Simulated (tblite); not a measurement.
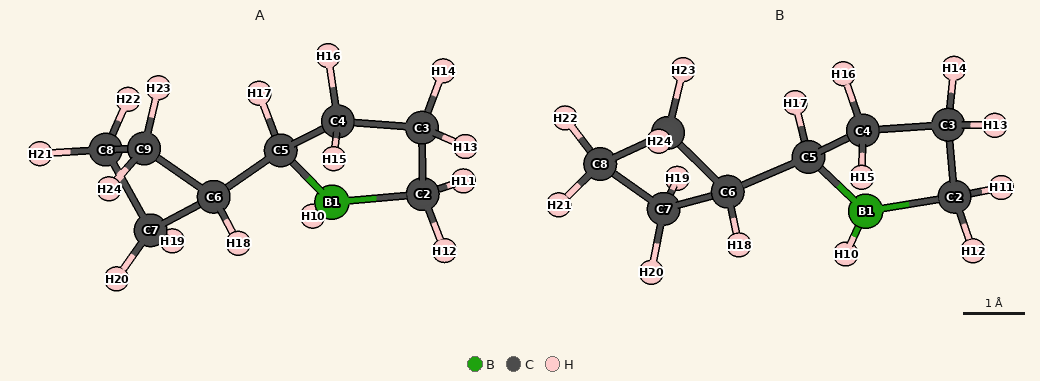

Two geometries of C₈H₁₅B, drawn at one scale. One is the start of a relaxation, the other its converged end. The picture is a ball-and-stick view, seen from a free direction.

Method: GFN2-xTB geometry optimisation, gas phase in tblite. 

Q: Which one is relaxed?

A: Structure B is the relaxed one. Over 115 geometry steps the energy falls by 19.4 kcal/mol. The largest move after the best rigid fit is that of H22, 1.48 Å. By element the largest moves are H 1.48 Å, C 0.60 Å, B 0.29 Å. Near-neighbour distances that change, for instance: C9–H24 1.126 → 1.088 Å, C2–C3 1.501 → 1.538 Å, C2–H11 1.123 → 1.090 Å, C5–C6 1.491 → 1.524 Å. Bond angles that change, for instance: H19–C7–H20 117.4° → 108.7°, B1–C2–H11 109.0° → 117.2°, C6–C9–H24 108.7° → 116.1°. Cost: 0.94 s on 1 thread of Arm Neoverse V1, with other jobs on the host.
